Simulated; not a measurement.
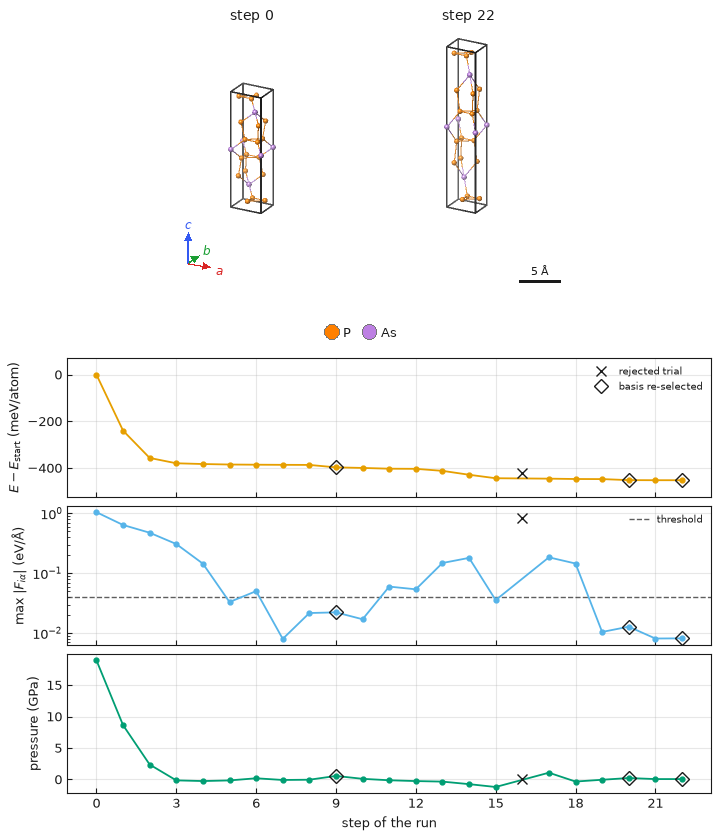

First and last geometry of a relaxation of crystalline AsP6 (a generated structure, set up in R-3m) (coarse preliminary run), with the history of the run. Style: ball-and-stick. Shown: the conventional cell (3 times the calculation's cell), slightly off an axis. Lengths and directions refer to the drawn axes.

Theory: DFT PBE, scalar-relativistic, plane waves, PAW. Set-up: plane-wave cutoff 420 eV; k-point mesh 6 × 6 × 6; occupations gaussian; smearing width 0.1 eV; no spin polarisation; cell and atoms relaxed; force threshold 0.04 eV/Å; at most 70 steps.

What do the curves and the structures tell?

Answer. It converged. The largest moves relative to the cell, 0.20 Å, are those of P atoms. As stays in place. The drawn cell changes as follows: a = b 5.417 → 5.135 Å (−5.2 %), c 14.687 → 20.401 Å (+38.9 %); the volume changes by +24.8 %. Among the contacts that change: P–P 2.249 → 2.683 Å, As–P 2.278 → 2.681 Å, P–P 2.246 → 2.197 Å. Among the angles between lasting bonds that change: P–As–P 91.8° → 113.5°, P–As–P 88.2° → 66.5°, P–P–As 112.8° → 131.6°. The space group stays R-3m (No. 166). Over 18 accepted moves (22 points after the start) the energy falls by 452 meV per atom. The largest force component goes from 1.1 to 0.0082 eV/Å. The pressure goes from 18.94 to 0.06 GPa. The line search rejected the trial step at point 16 of the run, counted from 0. The SCF was repeated 3 times at an unchanged geometry on a basis and grid sized afresh for the cell, which shifted the energy by 10.5 meV per atom at most. Cost: 2.7 min on 1 thread of Intel(R) Xeon(R) Platinum 8488C (Sapphire Rapids) (shared host), peak memory 0.56 GiB.
